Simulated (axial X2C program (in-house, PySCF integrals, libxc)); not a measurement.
## Relativistic diatomic calculation, with input and output: FrLi⁺

- system: FrLi⁺, single determinant with Ω = 1/2.
- method: PBE0, two-component X2C with atomic mean-field Coulomb and Gaunt terms, Fr dyall-cv3z, Li dyall-cv3z (cores contracted) (axial X2C program (in-house, PySCF integrals, libxc))

Results in brief:

| quantity | value |
| --- | --- |
| outcome | converged |
| bond length rₑ | 4.249 Å |
| ωₑ | 119.6 cm⁻¹ |
| energy at the minimum | −24287.94277 hartree |
| depth below the fragments | 0.42 eV |
| hardware | 1 thread of Arm Neoverse V1, 24 GiB of memory available, shared host |
| wall time | 8.6 s |

Input file:
```
{"zs": [87, 3], "q": 1, "bas": ["dyall-cv3z", "dyall-cv3z"], "levels": ["PBE0", "HF", "B97-3"], "cc": true, "r0": 3.56, "thr": -2.0, "nmax": 90, "npts": 10, "nst": 2, "ntry": 6}
```

The line is the task of a batch: nuclear charges, charge, bases, the levels to run, a first guess of the distance and further settings. This report covers PBE0 with spin-orbit coupling. The log is that of the reference distance 4.259 Å, started from orbitals converged before.

Launched within a batch (the task file carries these settings):
```bash
python <driver script> task.json out
```

The program's output:
```
two-component X2C + atomic mean field  PBE0
basis functions 222  fitting functions 1112  grid points 5092
iter        total energy     max residual
   1     -24287.942765788     5.27e-06
   2     -24287.942765789     5.99e-06
converged
one-electron -33104.12972109  Coulomb 9249.34469424  exact exchange -108.49060416  xc functional -332.12290692  nuclear repulsion 32.42903312  atomic mean-field constant -24.97326097
```

The points of the curve:

| R (Å) | E (hartree) | dipole (D; origin at the first atom, positive when the second is positive) | highest filled (eV) | lowest empty (eV) |
| --- | --- | --- | --- | --- |
| 3.705 | −24287.940028 | 5.56 | −7.83 | −5.30 |
| 3.876 | −24287.941602 | 5.76 | −7.74 | −5.21 |
| 4.003 | −24287.942305 | 5.89 | −7.67 | −5.15 |
| 4.131 | −24287.942670 | 5.99 | −7.59 | −5.08 |
| 4.259 | −24287.942766 | 6.07 | −7.51 | −5.02 |
| 4.408 | −24287.942619 | 6.15 | −7.42 | −4.96 |
| 4.557 | −24287.942243 | 6.19 | −7.33 | −4.91 |
| 4.749 | −24287.941530 | 6.22 | −7.22 | −4.85 |
| 4.983 | −24287.940437 | 6.20 | −7.08 | −4.81 |
| 5.324 | −24287.938646 | 6.07 | −6.89 | −4.84 |

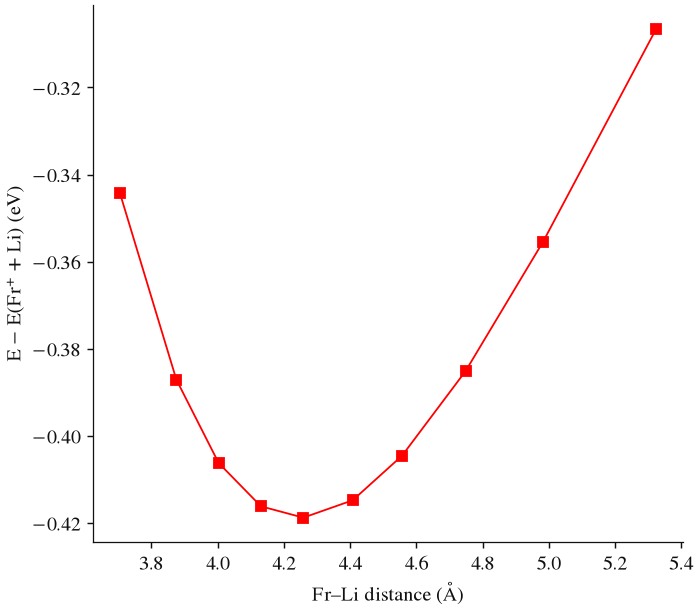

**Figure 1.** Energy at 10 bond lengths, for one set of occupations held fixed; the line joins the points. A polynomial of degree 6 through 9 points gives rₑ = 4.249 Å, ωₑ = 119.6 cm⁻¹, ωₑxₑ = 0.51 cm⁻¹ and Bₑ = 0.1373 cm⁻¹. The minimum lies 0.42 eV below Fr⁺ + Li, each computed as one determinant at the same level.

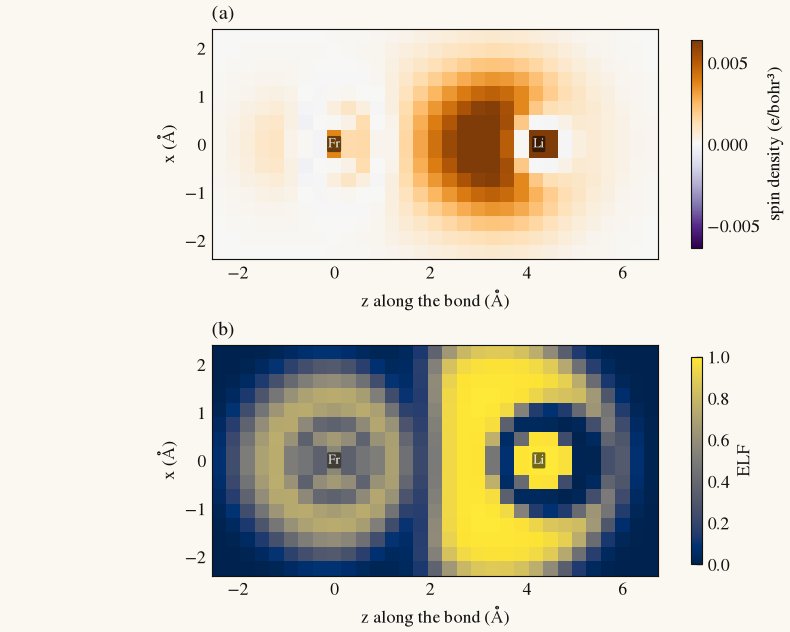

**Figure 2.** (a) spin density; (b) electron localisation function, in a plane that holds the axis, at 4.26 Å, on points 0.3 Å apart (one half computed, the other mirrored); the structure near the nuclei is finer than these points.

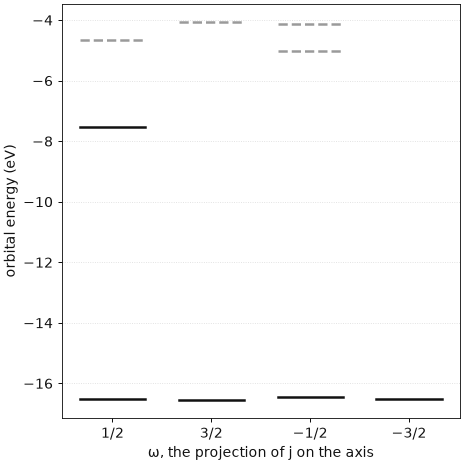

**Figure 3.** Orbital energies near the frontier at 4.26 Å, filled (solid) and empty (dashed). The highest filled spinor (1/2; 56 % Li s, 17 % Fr s) lies at −7.51 eV, the lowest empty one (−1/2; 60 % Fr s, 25 % Li s) at −5.02 eV.
